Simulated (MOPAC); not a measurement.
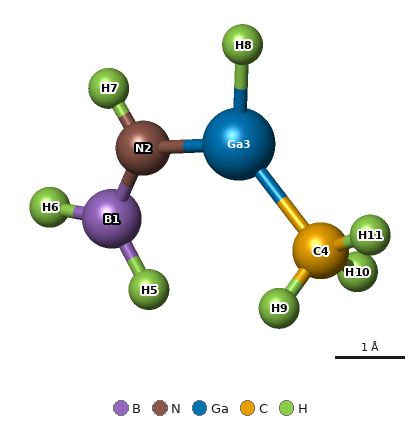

*The starting structure (ball-and-stick view, seen at a tilt; atoms are numbered from 1 in the order of the input). Sticks mark near contacts.*

**Geometry relaxation of CH₇BGaN (part 1 of 3)**

System: CH₇BGaN, SMILES B[NH][GaH][CH3].
Method: PM7, closed shell, dispersion built in (MOPAC 23.2.5).

The geometry comes from this level: GFN2-xTB.

## Input (mol.mop)
```
PM7 DISP GNORM=0.1 BFGS CYCLES=400 AUX(PRECISION=6) T=10M THREADS=1
PM7 optimise

B      0.657330 +1     1.591930 +1     1.224860 +1
N      1.027190 +1     0.261830 +1     0.994130 +1
Ga     0.314830 +1    -1.035780 +1    -0.163960 +1
C     -1.268760 +1    -0.724660 +1    -1.385760 +1
H     -0.254160 +1     2.027470 +1     0.622120 +1
H      1.243700 +1     2.249600 +1     2.003580 +1
H      1.821940 +1    -0.065730 +1     1.540110 +1
H      1.167400 +1    -2.361420 +1    -0.001200 +1
H     -2.125880 +1    -0.395650 +1    -0.792030 +1
H     -1.032160 +1     0.071890 +1    -2.096940 +1
H     -1.551440 +1    -1.619470 +1    -1.944900 +1
```

Run as:
```bash
mopac mol.mop
```

## Log
```
MOPAC v23.2.5
PM7 CALCULATION RESULTS

 *  PM7        - The PM7 Hamiltonian to be used
 *  BFGS       - USE THE BFGS GEOMETRY OPTIMIZER
 *  THREADS=1  - MULTI-THREADING NOT USED
 *  CYCLES=    - DO A MAXIMUM OF 400 STEPS
 *  GNORM      - EXIT WHEN GRADIENT NORM DROPS BELOW 0.100
 *  AUX        - OUTPUT AUXILIARY INFORMATION
 *  DISP       - PRINT DISPERSION AND HYDROGEN BOND ENERGIES
PM7 DISP GNORM=0.1 BFGS CYCLES=400 AUX(PRECISION=6) T=10M THREADS=1
 PM7 optimise

   ATOM   CHEMICAL          X               Y               Z
  NUMBER   SYMBOL      (ANGSTROMS)     (ANGSTROMS)     (ANGSTROMS)

     1       B          0.65733000  *   1.59193000  *   1.22486000  *
     2       N          1.02719000  *   0.26183000  *   0.99413000  *
     3      Ga          0.31483000  *  -1.03578000  *  -0.16396000  *
     4       C         -1.26876000  *  -0.72466000  *  -1.38576000  *
     5       H         -0.25416000  *   2.02747000  *   0.62212000  *
     6       H          1.24370000  *   2.24960000  *   2.00358000  *
     7       H          1.82194000  *  -0.06573000  *   1.54011000  *
     8       H          1.16740000  *  -2.36142000  *  -0.00120000  *
     9       H         -2.12588000  *  -0.39565000  *  -0.79203000  *
    10       H         -1.03216000  *   0.07189000  *  -2.09694000  *
    11       H         -1.55144000  *  -1.61947000  *  -1.94490000  *

          CARTESIAN COORDINATES

    NO.       ATOM           X           Y           Z

     1         B          0.6573      1.5919      1.2249
     2         N          1.0272      0.2618      0.9941
     3        Ga          0.3148     -1.0358     -0.1640
     4         C         -1.2688     -0.7247     -1.3858
     5         H         -0.2542      2.0275      0.6221
     6         H          1.2437      2.2496      2.0036
     7         H          1.8219     -0.0657      1.5401
     8         H          1.1674     -2.3614     -0.0012
     9         H         -2.1259     -0.3957     -0.7920
    10         H         -1.0322      0.0719     -2.0969
    11         H         -1.5514     -1.6195     -1.9449

           Empirical Formula: C H7 N B Ga  =    11 atoms

      MOLECULAR POINT GROUP   :   Cs

      RHF CALCULATION, NO. OF DOUBLY OCCUPIED LEVELS = 11

          Geometry optimization using BFGS
 CYCLE:     1 TIME:   0.008 TIME LEFT: 10.00M  GRAD.:    36.526 HEAT: -19.34817
 CYCLE:     2 TIME:   0.000 TIME LEFT: 10.00M  GRAD.:    26.507 HEAT: -19.79149
 CYCLE:     3 TIME:   0.008 TIME LEFT: 10.00M  GRAD.:    17.481 HEAT: -20.21238
 CYCLE:     4 TIME:   0.000 TIME LEFT: 10.00M  GRAD.:    17.855 HEAT: -20.37517
 CYCLE:     5 TIME:   0.000 TIME LEFT: 10.00M  GRAD.:    13.197 HEAT: -20.58922
 CYCLE:     6 TIME:   0.008 TIME LEFT: 10.00M  GRAD.:    20.217 HEAT: -20.61793
 CYCLE:     7 TIME:   0.000 TIME LEFT: 10.00M  GRAD.:     7.020 HEAT: -20.83376
 CYCLE:     8 TIME:   0.008 TIME LEFT: 10.00M  GRAD.:    10.188 HEAT: -20.96266
 CYCLE:     9 TIME:   0.008 TIME LEFT: 10.00M  GRAD.:    11.193 HEAT: -21.11222
 CYCLE:    10 TIME:   0.000 TIME LEFT: 10.00M  GRAD.:     6.210 HEAT: -21.21235
 CYCLE:    11 TIME:   0.008 TIME LEFT: 10.00M  GRAD.:     6.134 HEAT: -21.27159
 CYCLE:    12 TIME:   0.000 TIME LEFT: 10.00M  GRAD.:     6.744 HEAT: -21.33436
 CYCLE:    13 TIME:   0.008 TIME LEFT: 10.00M  GRAD.:     5.832 HEAT: -21.40260
 CYCLE:    14 TIME:   0.000 TIME LEFT: 10.00M  GRAD.:     5.272 HEAT: -21.47208
 CYCLE:    15 TIME:   0.008 TIME LEFT: 10.00M  GRAD.:     5.803 HEAT: -21.54001
 CYCLE:    16 TIME:   0.000 TIME LEFT: 10.00M  GRAD.:     6.217 HEAT: -21.60089
 CYCLE:    17 TIME:   0.008 TIME LEFT: 10.00M  GRAD.:     5.683 HEAT: -21.66659
 CYCLE:    18 TIME:   0.000 TIME LEFT: 10.00M  GRAD.:     3.992 HEAT: -21.71960
 CYCLE:    19 TIME:   0.008 TIME LEFT: 10.00M  GRAD.:     2.550 HEAT: -21.74534
 CYCLE:    20 TIME:   0.000 TIME LEFT: 10.00M  GRAD.:     1.643 HEAT: -21.75790
 CYCLE:    21 TIME:   0.008 TIME LEFT: 10.00M  GRAD.:     1.035 HEAT: -21.76159
 CYCLE:    22 TIME:   0.000 TIME LEFT: 10.00M  GRAD.:     0.820 HEAT: -21.76415
 CYCLE:    23 TIME:   0.008 TIME LEFT: 10.00M  GRAD.:     0.947 HEAT: -21.76624
 CYCLE:    24 TIME:   0.000 TIME LEFT: 10.00M  GRAD.:     0.881 HEAT: -21.76776
 CYCLE:    25 TIME:   0.008 TIME LEFT: 10.00M  GRAD.:     0.576 HEAT: -21.76905
 CYCLE:    26 TIME:   0.000 TIME LEFT: 10.00M  GRAD.:     0.292 HEAT: -21.76943
 CYCLE:    27 TIME:   0.008 TIME LEFT: 10.00M  GRAD.:     0.232 HEAT: -21.76956
 CYCLE:    28 TIME:   0.000 TIME LEFT: 10.00M  GRAD.:     0.194 HEAT: -21.76965
 CYCLE:    29 TIME:   0.008 TIME LEFT: 10.00M  GRAD.:     0.150 HEAT: -21.76971
 CYCLE:    30 TIME:   0.000 TIME LEFT: 10.00M  GRAD.:     0.131 HEAT: -21.76976
 CYCLE:    31 TIME:   0.008 TIME LEFT: 10.00M  GRAD.:     0.244 HEAT: -21.76986
 CYCLE:    32 TIME:   0.008 TIME LEFT: 10.00M  GRAD.:     0.165 HEAT: -21.77008
 CYCLE:    33 TIME:   0.000 TIME LEFT: 10.00M  GRAD.:     0.232 HEAT: -21.77020
 CYCLE:    34 TIME:   0.008 TIME LEFT: 10.00M  GRAD.:     0.274 HEAT: -21.77037
 CYCLE:    35 TIME:   0.008 TIME LEFT: 10.00M  GRAD.:     0.288 HEAT: -21.77045
 CYCLE:    36 TIME:   0.000 TIME LEFT: 10.00M  GRAD.:     0.522 HEAT: -21.77167
 CYCLE:    37 TIME:   0.008 TIME LEFT: 10.00M  GRAD.:     0.240 HEAT: -21.77224
 CYCLE:    38 TIME:   0.000 TIME LEFT: 10.00M  GRAD.:     0.185 HEAT: -21.77234
 CYCLE:    39 TIME:   0.008 TIME LEFT: 10.00M  GRAD.:     0.182 HEAT: -21.77235
 CYCLE:    40 TIME:   0.008 TIME LEFT: 10.00M  GRAD.:     0.194 HEAT: -21.77236
 CYCLE:    41 TIME:   0.000 TIME LEFT: 10.00M  GRAD.:     0.130 HEAT: -21.77242
 TEST ON GRADIENT SATISFIED
PETERS TEST SATISFIED

 -------------------------------------------------------------------------------
 PM7 DISP GNORM=0.1 BFGS CYCLES=400 AUX(PRECISION=6) T=10M THREADS=1
 PM7 optimise

     PETERS TEST WAS SATISFIED IN BFGS OPTIMIZATION
     SCF FIELD WAS ACHIEVED

                              PM7 CALCULATION

          FINAL HEAT OF FORMATION =        -21.77246 KCAL/MOL =     -91.09597 KJ/MOL

          TOTAL ENERGY            =     -12008.73832 KCAL/MOL = ELECTRONIC ENERGY + CORE-CORE REPULSION
          ENERGY OF ATOMS         =      11987.48452 KCAL/MOL
                              SUM =        -21.25380 KCAL/MOL
          DISPERSION ENERGY       =         -0.51866 KCAL/MOL
                              SUM =        -21.77246 KCAL/MOL = FINAL HEAT OF FORMATION

          TOTAL ENERGY            =       -520.74818 EV
          ELECTRONIC ENERGY       =      -1646.34983 EV
          CORE-CORE REPULSION     =       1125.60165 EV
          COSMO AREA              =        123.76 SQUARE ANGSTROMS
          COSMO VOLUME            =        110.56 CUBIC ANGSTROMS

          GRADIENT NORM           =          0.08108          =       0.02445 PER ATOM
          IONIZATION POTENTIAL    =         10.030958 EV
          HOMO LUMO ENERGIES (EV) =        -10.031  0.195
          NO. OF FILLED LEVELS    =         11
          MOLECULAR WEIGHT        =        113.6180         POINT GROUP:  Cs

          MOLECULAR DIMENSIONS (Angstroms)

            Atom       Atom       Distance
            H    11    H     6     5.85741
            H     8    H     5     3.99785
            H    10    H     9     1.75368

          SCF CALCULATIONS        =         61

          WALL-CLOCK TIME         =      0.195 SECONDS
          COMPUTATION TIME        =      0.126 SECONDS

   ATOM   CHEMICAL          X               Y               Z
  NUMBER   SYMBOL      (ANGSTROMS)     (ANGSTROMS)     (ANGSTROMS)

     1       B          0.52198451  *   1.55021150  *   1.06543026  *
     2       N          0.99436487  *   0.26244714  *   0.94536712  *
     3      Ga          0.37484090  *  -1.17147673  *  -0.16816410  *
     4       C         -1.15998299  *  -0.63109818  *  -1.27649596  *
     5       H         -0.38794501  *   2.03434880  *   0.48563435  *
     6       H          0.94213702  *   2.40183113  *   1.77011835  *
     7       H          1.78603214  *   0.00354029  *   1.51577704  *
     8       H          1.15252063  *  -2.46326795  *  -0.01841422  *
     9       H         -1.95498202  *  -0.23051142  *  -0.64515282  *
    10       H         -0.86335306  *   0.15978581  *  -1.96716201  *
    11       H         -1.55879117  *  -1.46309350  *  -1.85161499  *

                             CARTESIAN COORDINATES

   1    B        0.521984515     1.550211503     1.065430262
   2    N        0.994364872     0.262447136     0.945367117
   3   Ga        0.374840904    -1.171476729    -0.168164098
   4    C       -1.159982992    -0.631098177    -1.276495956
   5    H       -0.387945007     2.034348801     0.485634346
   6    H        0.942137016     2.401831133     1.770118347
   7    H        1.786032138     0.003540290     1.515777040
   8    H        1.152520634    -2.463267950    -0.018414216
   9    H       -1.954982024    -0.230511422    -0.645152824
  10    H       -0.863353060     0.159785815    -1.967162012
  11    H       -1.558791173    -1.463093504    -1.851614994

           Empirical Formula: C H7 N B Ga  =    11 atoms

      MOLECULAR POINT GROUP   :   Cs

                  EIGENVALUES
 -34.12634 -24.98320 -18.03592 -16.36500 -14.29443 -13.81367 -13.73961 -12.46210
 -11.21239 -10.62477 -10.03096   0.19495   1.28604   2.15196   2.73549   3.41588
   4.36184   4.91252   5.79285   5.81866   6.56608   7.12239   8.01859

              NET ATOMIC CHARGES AND DIPOLE CONTRIBUTIONS

  ATOM NO.   TYPE          CHARGE      No. of ELECS.   s-Pop       p-Pop
    1          B          -0.160323        3.1603     0.69300     2.46733
    2          N          -0.618681        5.6187     1.58806     4.03062
    3         Ga           0.501465        2.4985     1.14932     1.34921
    4          C          -0.628156        4.6282     1.05155     3.57661
    5          H           0.057926        0.9421     0.94207
    6          H           0.056354        0.9436     0.94365
    7          H           0.250035        0.7500     0.74996
    8          H           0.055224        0.9448     0.94478
    9          H           0.166258        0.8337     0.83374
   10          H           0.164858        0.8351     0.83514
   11          H           0.155040        0.8450     0.84496
 DIPOLE           X         Y         Z       TOTAL
 POINT-CHG.     0.238    -3.471    -1.205     3.682
 HYBRID         0.278     0.338     0.366     0.570
 SUM            0.516    -3.133    -0.840     3.285

          ATOMIC ORBITAL ELECTRON POPULATIONS

     Atom    s        px        py        pz
    1  B   0.69300   0.87298   0.79404   0.80031
    2  N   1.58806   1.33509   1.30358   1.39195
    3 Ga   1.14932   0.45365   0.59659   0.29897
    4  C   1.05155   1.19355   1.19184   1.19121
    5  H   0.94207
    6  H   0.94365
    7  H   0.74996
    8  H   0.94478
    9  H   0.83374
   10  H   0.83514
   11  H   0.84496

 *                    *
 * JOB ENDED NORMALLY *
 *                    *

 TOTAL JOB TIME:             0.20 SECONDS

 == MOPAC DONE ==
```

## Trajectory as extended XYZ (Å, eV, eV/Å), 41 frames, from step=0 to step=40
```
11
Properties=species:S:1:pos:R:3:forces:R:3 step=0 energy=-0.83902
B     0.6616    1.5778    1.2002    0.2312   0.2716   0.6051
N     1.0318    0.2710    1.0005    0.1546  -0.2041  -0.0305
Ga    0.3135   -1.0649   -0.1794   -0.1437   0.2596  -0.0673
C    -1.2277   -0.7204   -1.3568   -0.2858   0.5212   0.0668
H    -0.2571    2.0576    0.6527   -0.1488   0.4088  -0.0462
H     1.1586    2.3596    1.9918   -0.3515  -0.4703  -0.6046
H     1.8179   -0.0892    1.5344   -0.1221   0.0851  -0.0757
H     1.1176   -2.3209   -0.0544    0.2655  -0.4872   0.0378
H    -2.1228   -0.3990   -0.7940    0.3538  -0.1294  -0.0772
H    -1.0322    0.0690   -2.0937    0.1147  -0.0430   0.2156
H    -1.4770   -1.6088   -1.9201   -0.0679  -0.2125  -0.0240
11
Properties=species:S:1:pos:R:3:forces:R:3 step=1 energy=-0.85824
B     0.6622    1.5780    1.2096   -0.2519  -0.2153  -0.0284
N     1.0317    0.2704    0.9999    0.1594  -0.1383   0.0061
Ga    0.3139   -1.0667   -0.1805   -0.1535   0.3740  -0.0296
C    -1.2274   -0.7189   -1.3534   -0.2676   0.4174  -0.0828
H    -0.2574    2.0652    0.6548   -0.0444   0.3134   0.0066
H     1.1163    2.3487    1.9808    0.0272   0.0185  -0.0693
H     1.8181   -0.0896    1.5344   -0.1330   0.0713  -0.0793
H     1.1156   -2.3204   -0.0583    0.3150  -0.5584   0.0468
H    -2.1215   -0.3996   -0.7934    0.3102  -0.1085  -0.0507
H    -1.0291    0.0698   -2.0931    0.0952  -0.0730   0.2474
H    -1.4742   -1.6131   -1.9186   -0.0565  -0.1011   0.0331
11
Properties=species:S:1:pos:R:3:forces:R:3 step=2 energy=-0.87649
B     0.6550    1.5748    1.2093   -0.2383  -0.1119  -0.0609
N     1.0348    0.2684    0.9995   -0.0942   0.0536  -0.0962
Ga    0.3105   -1.0626   -0.1817    0.1488  -0.2739  -0.0383
C    -1.2432   -0.7098   -1.3550    0.3095  -0.2472  -0.1551
H    -0.2588    2.0859    0.6574    0.0272   0.1782   0.0400
H     1.1085    2.3564    1.9712    0.0270  -0.0190  -0.0560
H     1.8151   -0.0847    1.5319    0.0244  -0.0155   0.0132
H     1.1325   -2.3392   -0.0498   -0.1036   0.0719  -0.0359
H    -2.1122   -0.4054   -0.7944   -0.1690   0.1088   0.1897
H    -1.0211    0.0687   -2.0847    0.0389   0.0543   0.0637
H    -1.4937   -1.6243   -1.9127    0.0292   0.2007   0.1357
11
Properties=species:S:1:pos:R:3:forces:R:3 step=3 energy=-0.88355
B     0.6476    1.5726    1.2073   -0.1928  -0.1602  -0.1111
N     1.0343    0.2682    0.9983   -0.1665   0.0440  -0.1297
Ga    0.3124   -1.0647   -0.1828    0.2501  -0.3026  -0.0019
C    -1.2325   -0.7105   -1.3613   -0.0146   0.0854   0.3955
H    -0.2587    2.1016    0.6609    0.0170   0.1191   0.0266
H     1.1074    2.3501    1.9619    0.0636   0.0762   0.0415
H     1.8145   -0.0838    1.5314    0.0246   0.0004   0.0156
H     1.1334   -2.3439   -0.0546   -0.1189   0.1008  -0.0278
H    -2.1127   -0.4027   -0.7896    0.1115   0.0445   0.0218
H    -1.0160    0.0694   -2.0798    0.0789   0.1599  -0.0771
H    -1.4909   -1.6134   -1.8962   -0.0529  -0.1675  -0.1535
11
Properties=species:S:1:pos:R:3:forces:R:3 step=4 energy=-0.89283
B     0.6362    1.5690    1.2021   -0.0328  -0.0313  -0.0117
N     1.0307    0.2682    0.9955   -0.1381  -0.0408  -0.1114
Ga    0.3203   -1.0715   -0.1843    0.1068  -0.0774   0.0047
C    -1.2215   -0.7095   -1.3512   -0.3676  -0.0144   0.0612
H    -0.2582    2.1253    0.6666   -0.0121   0.0466  -0.0033
H     1.1112    2.3497    1.9501    0.0145   0.0272   0.0145
H     1.8145   -0.0830    1.5313   -0.0512   0.0681  -0.0271
H     1.1272   -2.3454   -0.0670    0.0593  -0.1405   0.0107
H    -2.1104   -0.3979   -0.7838    0.2641   0.0252  -0.0150
H    -1.0056    0.0737   -2.0768    0.0573   0.0221   0.0481
H    -1.5065   -1.6163   -1.8957    0.0997   0.1151   0.0293
11
Properties=species:S:1:pos:R:3:forces:R:3 step=5 energy=-0.89408
B     0.6231    1.5648    1.1976    0.0558   0.1554   0.0280
N     1.0242    0.2676    0.9910   -0.0733  -0.0900  -0.0641
Ga    0.3314   -1.0802   -0.1860   -0.2152   0.1815  -0.0394
C    -1.2315   -0.7090   -1.3387    0.4227   0.2933  -0.1473
H    -0.2582    2.1546    0.6729    0.0011  -0.0672  -0.0046
H     1.1121    2.3521    1.9361   -0.0303  -0.0338  -0.0053
H     1.8132   -0.0769    1.5303   -0.1174   0.0999  -0.0692
H     1.1237   -2.3520   -0.0786    0.2078  -0.3329   0.0249
H    -2.1007   -0.3913   -0.7774   -0.0512   0.0794   0.1362
H    -0.9904    0.0788   -2.0716   -0.0689  -0.1435   0.2520
H    -1.4785   -1.6070   -1.8883   -0.1309  -0.1421  -0.1111
```
